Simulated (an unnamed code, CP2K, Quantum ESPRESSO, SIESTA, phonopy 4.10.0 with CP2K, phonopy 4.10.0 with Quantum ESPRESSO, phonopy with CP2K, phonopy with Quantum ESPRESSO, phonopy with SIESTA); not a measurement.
# As (P-3m1): zone-centre modes from displaced atoms

Aim: the zone-centre modes of As (P-3m1) from the forces on displaced atoms, in more than one program.

Calculated with Quantum ESPRESSO 7.5; DFT LDA, scalar-relativistic, plane waves, JTH PAW pseudopotentials (first level).

### Step 1. The structure

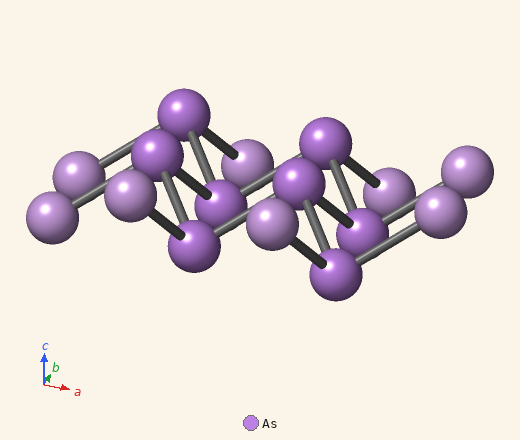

Start, viewed slightly off an axis; arsenic purple. 2×2×1 cells are drawn. Some periodic images of atoms are drawn too.

The cell holds 2 atoms: 2 As. Cell: a = 3.610 Å, b = 3.610 Å, c = 20.000 Å, α = 90.0°, β = 90.0°, γ = 120.0°. Vacuum lies along c.

### Step 2. A first look

A cheap run with smearing and empty bands tells whether the crystal has a gap, which sets the smearing width and the k meshes later on.

This step: DFT LDA, scalar-relativistic, plane waves, PAW; PAW set soft_1 (unnamed code).

Input file input.yaml:

```yaml
crystal:
  lattice:
    - [3.61, 0.0, 0.0]
    - [-1.805, 3.12635, 0.0]
    - [0.0, 0.0, 20.0]
  atoms:
    - { symbol: As, position: [0.333333, 0.666667, 0.53475] }
    - { symbol: As, position: [0.666667, 0.333333, 0.46525] }
kpoints:
  mp_grid: { grid: [6, 6, 1] }
hamiltonian:
  xc: lda
  pseudopotentials: { kind: paw, paw: { folder: soft_1 }, xc_functional: pbe }
scf:
  occupations: { method: gaussian, width: 0.1 }
output:
  forces: true
  stress: true
  eigenvalues: true
```

The run is started by

```console
> dft run input.yaml --threads 2 --pin off --max-ram 5120MiB --backend cpu --events-out ev --progress --plain --runs-dir out
```

Numbers of over 12 decimals in the logs are rounded to 6 here.

What it wrote:

```text
Warning: the atoms were moved onto the symmetric positions of the space group found under crystal.symmetry.tolerance 1.0e-5 (fractional; no operation is sought that the atoms, as they stand in a round, miss by more than twice it, and no atom is moved by as much as it), and the run uses the moved positions. Before a round's move an operation carried an atom to 3.61e-6 Å from where it should land, the largest such dist [...]
Engine: dft, aarch64-unknown-linux-gnu
Pseudopotentials: kind: paw
Pseudopotential: As, paw, valence charge 15, recommended cutoff 420 eV (normal), soft_1/As.paw
Functional definition: SPW92
  exchange = slater_x
  correlation = pw_c
Crystal: 2 atoms, lattice volume = 225.722 Å³
Basis set: ecut = 420 eV, 4363 PW (Γ)
Bands: 19, of which v1, the nominal top of the filled ones, is band 15 counted from 1 (14 counted from 0)
Symmetry: 12 space group operations
[...]
E_ewald      = 5764.368279
  E_core_change = 4.150458  (= ΣΔE_core)
  E_smearing   = -0.000000  (= −TS)
  E_closure    = 0.000000  (closes the sum)
  Σ components = -9546.975531   (vs F -9546.975531, Δ=0.00e0)
--- Forces (eV/Å), atoms counted from 1 ---
  atom   1  As    -0.00000000    -0.00000000    -0.47045360
  atom   2  As    -0.00000000     0.00000000     0.47045360
  max |Σ_I F_I| component: 5.55e-17 eV/Å
--- Stress (GPa, compression-positive) ---
       -0.940135       0.000000      -0.000000
        0.000000      -0.940135       0.000000
        0.000000       0.000000      -0.464758
  P = ⅓ Tr σ = -0.7817 GPa (-7.817 kbar)
--- Band table (eV; the first three rows and the last of 7) ---
  k-point 0: bands = [... 11 lower, -10.0515, -3.3620, -2.8234, -2.8234, -1.0235, 0.6447, 0.6447, 2.2172]
  k-point 1: bands = [... 11 lower, -10.0584, -5.0296, -3.4799, -3.2174, -0.6413, 1.1613, 1.2589, 2.6582]
  k-point 2: bands = [... 11 lower, -10.7938, -6.4181, -4.3492, -3.5680, -1.2718, 0.9685, 1.6652, 3.6604]
  k-point 6: bands = [... 11 lower, -12.7940, -7.1590, -4.7889, -4.7889, -0.8605, 1.6878, 1.6878, 5.1908]
[key lines of the parts left out:]
SCF converged after 6 iterations
Free energy (F): -9546.975531 eV
Fermi energy:    -2.051075 eV
```

Wall time 0.99 s (2 threads of Arm Neoverse V1, shared host); peak memory 0.36 GiB.

Numbers from this step:

* gap on the k-mesh: 1.552 eV
* area per atom: 5.643 Å²

A gap of 1.6 eV opens on this mesh, so the crystal is taken as an insulator.

### Step 3. Relaxing the cell, Quantum ESPRESSO LDA

A level has its own equilibrium cell, which is sought here; levels that aren't relaxed below take the first one's cell. Plane waves with JTH PAW potentials: the basis doesn't move with the atoms and converges with the cutoff.

This step: DFT LDA, scalar-relativistic, plane waves, JTH PAW pseudopotentials (Quantum ESPRESSO 7.5).

Input file relax.py:

```python
import os
import numpy as np
from ase.io import read, write
from ase.calculators.espresso import Espresso, EspressoProfile
from ase.constraints import FixSymmetry
from ase.optimize import BFGS
from ase.filters import FrechetCellFilter

def calculator(label):
    return Espresso(profile=EspressoProfile(command='mpirun -n 2 pw.x -nk 2', pseudo_dir=os.path.abspath('pseudo')), directory=label,
                    pseudopotentials={'As': 'As.upf'}, kpts=(9, 9, 1),
                    input_data=dict(ecutwfc=54.0, ecutrho=270.0, occupations='smearing', smearing='gaussian', degauss=0.002, conv_thr=1e-10,
                                    mixing_beta=0.7, electron_maxstep=200, tprnfor=True, tstress=True))

atoms = read('POSCAR')
atoms.set_constraint(FixSymmetry(atoms, symprec=1e-3))
atoms.calc = calculator('relax')
opt = BFGS(FrechetCellFilter(atoms, mask=[1, 1, 0, 0, 0, 1]), trajectory='relax.traj')
if not opt.run(fmax=0.002, steps=80):
    raise RuntimeError('relaxation not converged')
print('cell', atoms.cell.cellpar().round(4), 'volume per atom', round(atoms.get_volume() / len(atoms), 4))
```

Input file POSCAR:

```
As
 1.0000000000000000
     3.6099999999999999    0.0000000000000000    0.0000000000000000
    -1.8049999999999999    3.1263500000000000    0.0000000000000000
     0.0000000000000000    0.0000000000000000   20.0000000000000000
 As 
   2
Direct
  0.3333330000000000  0.6666670000000000  0.5347499999999999
  0.6666670000000001  0.3333330000000000  0.4652500000000000
```

The run is started by

```console
> python relax.py
```

What it wrote:

```text
[clock times left out]
Step          Energy          fmax
BFGS:    0    -9545.036613        0.700190
BFGS:    1    -9545.052832        0.548975
BFGS:    2    -9545.071354        0.281172
BFGS:    3    -9545.073523        0.221846
BFGS:    4    -9545.077082        0.003236
BFGS:    5    -9545.077083        0.000068
cell [  3.5125   3.5125  20.      90.      90.     120.    ] volume per atom 106.8499
```

Step by step:

```tsv
step	energy less that of the first step (eV)	largest force (eV/Å)	volume (Å³)
1	0.0000	0.4173	225.72
2	-0.0162	0.2108	223.48
3	-0.0347	0.2812	217.10
4	-0.0369	0.2218	216.38
5	-0.0405	0.0017	213.63
6	-0.0405	0.0001	213.70
```

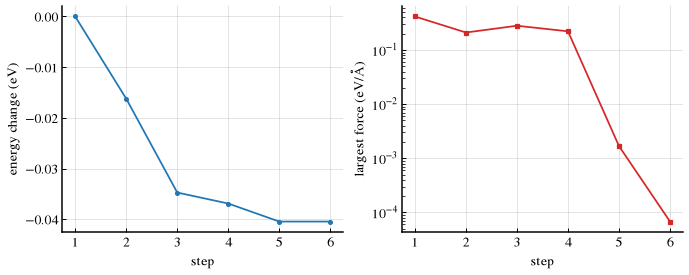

Energy and largest force along the relaxation.

```tsv
cell as run	before	after	change
a (Å)	3.610	3.513	-2.7 %
b (Å)	3.610	3.513	-2.7 %
```

Final coordinates:

```
CELL_PARAMETERS angstrom
3.51254 0.00000 0.00000
-1.75627 3.04195 0.00000
0.00000 0.00000 20.00000
ATOMIC_POSITIONS crystal
As 0.33333 0.66667 0.53459
As 0.66667 0.33333 0.46541
```

Numbers from this step:

```
area per atom : 5.342 Å²
```

The cutoff is raised for this step, since the stress converges more slowly than the forces and a low one would shrink the cell.

### Step 4. Displaced cells, Quantum ESPRESSO LDA (own cell)

At the zone centre all cells move alike, so single atoms of the unit cell are moved, by 0.03 Å along the few directions that symmetry leaves unlike. In this tall cell the chosen directions point almost along c, so the in-plane shifts are only some thousandths of an Å and the in-plane and shear modes carry more noise.

Input file forces.py:

```python
import os
import numpy as np
from ase.io import read, write
from ase.calculators.espresso import Espresso, EspressoProfile
from glob import glob

def calculator(label):
    return Espresso(profile=EspressoProfile(command='mpirun -n 2 pw.x -nk 2', pseudo_dir=os.path.abspath('pseudo')), directory=label,
                    pseudopotentials={'As': 'As.upf'}, kpts=(9, 9, 1),
                    input_data=dict(ecutwfc=40.0, ecutrho=200.0, occupations='smearing', smearing='gaussian', degauss=0.002, conv_thr=1e-10,
                                    mixing_beta=0.7, electron_maxstep=200, tprnfor=True, tstress=False))

forces = []
for name in sorted(glob('POSCAR-*')):
    atoms = read(name, format='vasp')
    atoms.calc = calculator(name.replace('POSCAR', 'disp'))
    forces.append(atoms.get_forces())
    print(name, 'energy', round(atoms.get_potential_energy(), 6), 'eV  largest force', round(float(abs(forces[-1]).max()), 5), 'eV/A', flush=True)
np.save('forces.npy', np.array(forces))
```

Input file POSCAR:

```
As
 1.0000000000000000
     3.5125432828568393    0.0000000000000000    0.0000000000000000
    -1.7562716664284195    3.0419517004126559    0.0000000000000000
     0.0000000000000000    0.0000000000000000   20.0000000000000000
 As 
   2
Direct
  0.3333333333333333  0.6666666666666665  0.5345876000000001
  0.6666666666666665  0.3333333333333334  0.4654124000000001
```

Input file displace.py:

```python
import phonopy
from phonopy.interface.calculator import read_crystal_structure, write_supercells_with_displacements

cell, info = read_crystal_structure('POSCAR', interface_mode='vasp')
ph = phonopy.Phonopy(cell, supercell_matrix=[1, 1, 1], primitive_matrix='P')
ph.generate_displacements(distance=0.03)
write_supercells_with_displacements('vasp', ph.supercell, ph.supercells_with_displacements)
ph.save('phonopy_disp.yaml')
print(len(ph.supercells_with_displacements), 'displaced supercells of', len(ph.supercell), 'atoms')
```

The run is started by

```console
> python displace.py
> python forces.py
```

What it wrote:

```text
POSCAR-001 energy -9545.070728 eV  largest force 0.39937 eV/A
POSCAR-002 energy -9545.070592 eV  largest force 0.41244 eV/A
```

The largest force component is 0.41 eV/Å. The forces are taken at 40 Ry, well under the cutoff of the relaxation, so they carry a larger basis error.

### Step 5. Force constants by phonopy, Quantum ESPRESSO LDA (own cell)

Forces over shifts give the constants, symmetry fills in the rest, and the drift of the forces is removed so that the acoustic modes vanish at Γ.

Input file phonons.py:

```python
import numpy as np
import phonopy

ph = phonopy.load('phonopy_disp.yaml', produce_fc=False, is_nac=False)
f = np.load('forces.npy')
ph.forces = f - f.mean(axis=1, keepdims=True)
ph.produce_force_constants()
ph.symmetrize_force_constants()
ph.run_qpoints([[0, 0, 0]])
print('THz', np.round(ph.qpoints.frequencies[0], 3))
ph.set_irreps([0, 0, 0], degeneracy_tolerance=0.05)
ph.show_irreps()
```

The run is started by

```console
> python phonons.py
```

What it wrote:

```text
THz [0.    0.    0.    7.418 7.418 9.467]

-------------------------------
  Irreducible representations
-------------------------------
q-point: [0. 0. 0.]
Point group: -3m
Point group at q-point: -3m

Original rotation matrices:

     1         2         3         4         5         6
 --------  --------  --------  --------  --------  --------
  1  0  0  -1  0  0   0 -1  0   0  1  0  -1  1  0   1 -1  0
  0  1  0   0 -1  0   1 -1  0  -1  1  0  -1  0  0   1  0  0
  0  0  1   0  0 -1   0  0  1   0  0 -1   0  0  1   0  0 -1

     7         8         9        10        11        12
 --------  --------  --------  --------  --------  --------
  0  1  0   0 -1  0   1 -1  0  -1  1  0  -1  0  0   1  0  0
  1  0  0  -1  0  0   0 -1  0   0  1  0  -1  1  0   1 -1  0
  0  0 -1   0  0  1   0  0 -1   0  0  1   0  0 -1   0  0  1

Transformation matrix:

 1.000 -0.000  0.000
 0.000  1.000  0.000
 0.000  0.000  1.000

Rotation matrices after transformation matrix:

     E         i        C3        S6        C3        S6
 --------  --------  --------  --------  --------  --------
  1  0  0  -1  0  0   0 -1  0   0  1  0  -1  1  0   1 -1  0
  0  1  0   0 -1  0   1 -1  0  -1  1  0  -1  0  0   1  0  0
  0  0  1   0  0 -1   0  0  1   0  0 -1   0  0  1   0  0 -1

    C2'       sgd       C2'       sgd       C2'       sgd
 --------  --------  --------  --------  --------  --------
  0  1  0   0 -1  0   1 -1  0  -1  1  0  -1  0  0   1  0  0
  1  0  0  -1  0  0   0 -1  0   0  1  0  -1  1  0   1 -1  0
  0  0 -1   0  0  1   0  0 -1   0  0  1   0  0 -1   0  0  1

Character table:

  1 (  -0.000): Not found. Try adjusting tolerance value in IRREPS.
    ( 3,   0.0) ( 3, 180.0) ( 0,   0.0) ( 0,   0.0) ( 0,   0.0) ( 0,   0.0)
    ( 1, 180.0) ( 1,   0.0) ( 1, 180.0) ( 1,   0.0) ( 1, 180.0) ( 1,   0.0)

  4 (   7.418): Eg
    ( 2,   0.0) ( 2,   0.0) ( 1, 180.0) ( 1, 180.0) ( 1, 180.0) ( 1, 180.0)
    ( 0,   0.0) ( 0,   0.0) ( 0,   0.0) ( 0,   0.0) ( 0,   0.0) ( 0,   0.0)

  6 (   9.467): A1g
    ( 1,   0.0) ( 1,   0.0) ( 1,   0.0) ( 1,   0.0) ( 1,   0.0) ( 1,   0.0)
    ( 1,   0.0) ( 1,   0.0) ( 1,   0.0) ( 1,   0.0) ( 1,   0.0) ( 1,   0.0)
```

Numbers from this step:

```
highest optical zone-centre mode (no LO-TO term) : 315.8 cm⁻¹
lowest optical zone-centre mode                  : 247.4 cm⁻¹
```

No LO-TO term; unit eigenvectors of the mass-weighted matrix. Modes at Γ:

```tsv
mode	frequency (cm⁻¹)
1	0.0
2	0.0
3	0.0
4	247.4
5	247.4
6	315.8
```

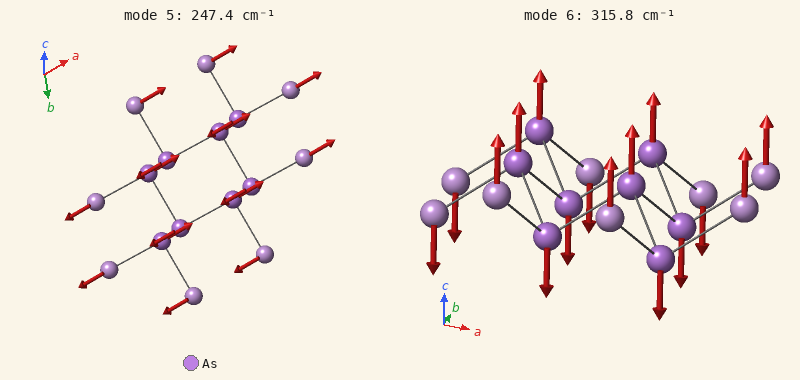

Displacement patterns of modes 5 and 6 at Γ; arrows are exaggerated. 2×2×1 cells are drawn. Some periodic images of atoms are drawn too.

The lowest optical mode at Γ lies at 247 cm⁻¹.

### Step 6. The level's own cell, CP2K LDA DZVP-MOLOPT-SR-GTH

A level has its own equilibrium cell, which is sought here; levels that aren't relaxed below take the first one's cell. Gaussian orbitals (DZVP-MOLOPT-SR-GTH) carry the states and a plane-wave grid the density; both limit the forces.

This step: DFT LDA, Gaussian and plane waves, DZVP-MOLOPT-SR-GTH basis, GTH pseudopotentials (CP2K 2026.2).

Input file relax.py:

```python
import os
import numpy as np
from ase.io import read, write
from ase.units import Rydberg
from ase.calculators.cp2k import CP2K
from ase.constraints import FixSymmetry
from ase.optimize import BFGS
from ase.filters import FrechetCellFilter

INP = '''&FORCE_EVAL
 &DFT
  &XC
   &XC_FUNCTIONAL PADE
   &END
  &END
  &MGRID
   REL_CUTOFF 60
  &END
  &QS
   EPS_DEFAULT 1E-12
  &END
  &KPOINTS
   SCHEME MONKHORST-PACK 9 9 1
   GAMMA_CENTERED T
  &END
  &SCF
   EPS_SCF 2E-8
   SCF_GUESS ATOMIC
   ADDED_MOS 8
   &DIAGONALIZATION
   &END
   &MIXING
    METHOD BROYDEN_MIXING
    ALPHA 0.2
    NBUFFER 10
   &END
   &SMEAR
    METHOD FERMI_DIRAC
    ELECTRONIC_TEMPERATURE 300
   &END
  &END
 &END
&END'''

def calculator(label):
    return CP2K(command='mpirun -n 2 cp2k.psmp -s', label=label, xc=None, basis_set='DZVP-MOLOPT-SR-GTH', basis_set_file='BASIS_MOLOPT',
                potential_file='GTH_POTENTIALS', pseudo_potential='GTH-PADE', cutoff=800 * Rydberg, max_scf=200,
                stress_tensor=True, print_level='MEDIUM', inp=INP)

atoms = read('POSCAR')
atoms.set_constraint(FixSymmetry(atoms, symprec=1e-3))
atoms.calc = calculator('relax')
opt = BFGS(FrechetCellFilter(atoms, mask=[1, 1, 0, 0, 0, 1]), trajectory='relax.traj')
if not opt.run(fmax=0.002, steps=80):
    raise RuntimeError('relaxation not converged')
print('cell', atoms.cell.cellpar().round(4), 'volume per atom', round(atoms.get_volume() / len(atoms), 4))
```

POSCAR is that of step 4.

The run is started by

```console
> python relax.py
```

What it wrote:

```text
[clock times left out]
Step          Energy          fmax
BFGS:    0     -346.363668        0.170111
BFGS:    1     -346.364340        0.096834
BFGS:    2     -346.364657        0.014824
BFGS:    3     -346.364663        0.013009
BFGS:    4     -346.364679        0.001569
cell [  3.5118   3.5118  20.      90.      90.     120.    ] volume per atom 106.8029
```

Step by step:

```tsv
step	energy less that of the first step (eV)	largest force (eV/Å)	volume (Å³)
1	0.0000	0.1701	213.70
2	-0.0007	0.0968	213.81
3	-0.0010	0.0039	213.89
4	-0.0010	0.0016	213.84
5	-0.0010	0.0016	213.61
```

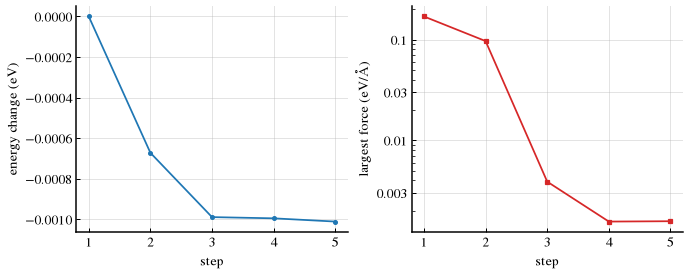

Energy and largest force along the relaxation.

```tsv
cell as run	before	after	change
a (Å)	3.513	3.512	-0.0 %
b (Å)	3.513	3.512	-0.0 %
```

Final coordinates:

```
CELL_PARAMETERS angstrom
3.51177 0.00000 0.00000
-1.75589 3.04128 0.00000
0.00000 0.00000 20.00000
ATOMIC_POSITIONS crystal
As 0.33333 0.66667 0.53489
As 0.66667 0.33333 0.46511
```

Numbers from this step:

```
area per atom : 5.34 Å²
```

The free energy falls by 0.5 meV an atom, and the optimiser's largest gradient, the cell's included, ends at 0.002 eV/Å.

### Step 7. Displaced cells, CP2K LDA DZVP-MOLOPT-SR-GTH (own cell)

In this tall cell the chosen directions point almost along c, so the in-plane shifts are only some thousandths of an Å and the in-plane and shear modes carry more noise.

Input file forces.py:

```python
import os
import numpy as np
from ase.io import read, write
from ase.units import Rydberg
from ase.calculators.cp2k import CP2K
from glob import glob

INP = '''&FORCE_EVAL
 &DFT
  &XC
   &XC_FUNCTIONAL PADE
   &END
  &END
  &MGRID
   REL_CUTOFF 60
  &END
  &QS
   EPS_DEFAULT 1E-12
  &END
  &KPOINTS
   SCHEME MONKHORST-PACK 9 9 1
   GAMMA_CENTERED T
  &END
  &SCF
   EPS_SCF 2E-8
   SCF_GUESS ATOMIC
   ADDED_MOS 8
   &DIAGONALIZATION
   &END
   &MIXING
    METHOD BROYDEN_MIXING
    ALPHA 0.2
    NBUFFER 10
   &END
   &SMEAR
    METHOD FERMI_DIRAC
    ELECTRONIC_TEMPERATURE 300
   &END
  &END
 &END
&END'''

def calculator(label):
    return CP2K(command='mpirun -n 2 cp2k.psmp -s', label=label, xc=None, basis_set='DZVP-MOLOPT-SR-GTH', basis_set_file='BASIS_MOLOPT',
                potential_file='GTH_POTENTIALS', pseudo_potential='GTH-PADE', cutoff=800 * Rydberg, max_scf=200,
                stress_tensor=False, print_level='MEDIUM', inp=INP)

forces = []
for name in sorted(glob('POSCAR-*')):
    atoms = read(name, format='vasp')
    atoms.calc = calculator(name.replace('POSCAR', 'disp'))
    forces.append(atoms.get_forces())
    print(name, 'energy', round(atoms.get_potential_energy(), 6), 'eV  largest force', round(float(abs(forces[-1]).max()), 5), 'eV/A', flush=True)
    atoms.calc.close()
np.save('forces.npy', np.array(forces))
```

Input file POSCAR:

```
As
 1.0000000000000000
     3.5117715396719413    0.0000000000000000    0.0000000000000000
    -1.7558857948359701    3.0412833512093349    0.0000000000000000
     0.0000000000000000    0.0000000000000000   20.0000000000000000
 As 
   2
Direct
  0.3333333333333334  0.6666666666666666  0.5348926000000001
  0.6666666666666667  0.3333333333333333  0.4651074000000001
```

displace.py is that of step 4.

The run is started by

```console
> python displace.py
> python forces.py
```

What it wrote:

```text
POSCAR-001 energy -346.35839 eV  largest force 0.4136 eV/A
POSCAR-002 energy -346.358317 eV  largest force 0.42625 eV/A
```

Numbers from this step:

```yaml
net_force_left_over_by_displaced_cell: 0, 0 eV/Å
```

The largest force component is 0.43 eV/Å.

### Step 8. Force constants by phonopy, CP2K LDA DZVP-MOLOPT-SR-GTH (own cell)

phonons.py is that of step 5.

The run is started by

```console
> python phonons.py
```

What it wrote:

```text
THz [-0.     0.     0.     7.643  7.643  9.629]

-------------------------------
  Irreducible representations
-------------------------------
q-point: [0. 0. 0.]
Point group: -3m
Point group at q-point: -3m

Original rotation matrices:

     1         2         3         4         5         6
 --------  --------  --------  --------  --------  --------
  1  0  0  -1  0  0   0 -1  0   0  1  0  -1  1  0   1 -1  0
  0  1  0   0 -1  0   1 -1  0  -1  1  0  -1  0  0   1  0  0
  0  0  1   0  0 -1   0  0  1   0  0 -1   0  0  1   0  0 -1

     7         8         9        10        11        12
 --------  --------  --------  --------  --------  --------
  0  1  0   0 -1  0   1 -1  0  -1  1  0  -1  0  0   1  0  0
  1  0  0  -1  0  0   0 -1  0   0  1  0  -1  1  0   1 -1  0
  0  0 -1   0  0  1   0  0 -1   0  0  1   0  0 -1   0  0  1

Transformation matrix:

 1.000  0.000  0.000
 0.000  1.000  0.000
 0.000  0.000  1.000

Rotation matrices after transformation matrix:

     E         i        C3        S6        C3        S6
 --------  --------  --------  --------  --------  --------
  1  0  0  -1  0  0   0 -1  0   0  1  0  -1  1  0   1 -1  0
  0  1  0   0 -1  0   1 -1  0  -1  1  0  -1  0  0   1  0  0
  0  0  1   0  0 -1   0  0  1   0  0 -1   0  0  1   0  0 -1

    C2'       sgd       C2'       sgd       C2'       sgd
 --------  --------  --------  --------  --------  --------
  0  1  0   0 -1  0   1 -1  0  -1  1  0  -1  0  0   1  0  0
  1  0  0  -1  0  0   0 -1  0   0  1  0  -1  1  0   1 -1  0
  0  0 -1   0  0  1   0  0 -1   0  0  1   0  0 -1   0  0  1

Character table:

  1 (  -0.000): Not found. Try adjusting tolerance value in IRREPS.
    ( 3,   0.0) ( 3, 180.0) ( 0,   0.0) ( 0,   0.0) ( 0,   0.0) ( 0,   0.0)
    ( 1, 180.0) ( 1,   0.0) ( 1, 180.0) ( 1,   0.0) ( 1, 180.0) ( 1,   0.0)

  4 (   7.643): Eg
    ( 2,   0.0) ( 2,   0.0) ( 1, 180.0) ( 1, 180.0) ( 1, 180.0) ( 1, 180.0)
    ( 0,   0.0) ( 0,   0.0) ( 0,   0.0) ( 0,   0.0) ( 0,   0.0) ( 0,   0.0)

  6 (   9.629): A1g
    ( 1,   0.0) ( 1,   0.0) ( 1,   0.0) ( 1,   0.0) ( 1,   0.0) ( 1,   0.0)
    ( 1,   0.0) ( 1,   0.0) ( 1,   0.0) ( 1,   0.0) ( 1,   0.0) ( 1,   0.0)
```

Numbers from this step:

```yaml
highest_optical_zone_centre_mode_no_lo_to_term: 321.2 cm⁻¹
lowest_optical_zone_centre_mode: 254.9 cm⁻¹
```

No LO-TO term; unit eigenvectors of the mass-weighted matrix. Modes at Γ:

```tsv
mode	frequency (cm⁻¹)
1	0.0
2	0.0
3	0.0
4	254.9
5	254.9
6	321.2
```

The highest optical mode goes from 316 cm⁻¹ in the first level to 321 cm⁻¹ in its own cell, of the same volume.

(Part 1 of 2 ends here.)

[Host names and launcher messages were left out of these logs when they were recorded.]

[Logs are printed without paths, hosts, clocks, repeated set-up lines and the standing remarks that a program may print on its own settings, such as how far it seeks lower states.]

[Hosts, paths, dates, database ids (printed as entryN), source tags and the programs' standing remarks are cut or masked in the printed files.]
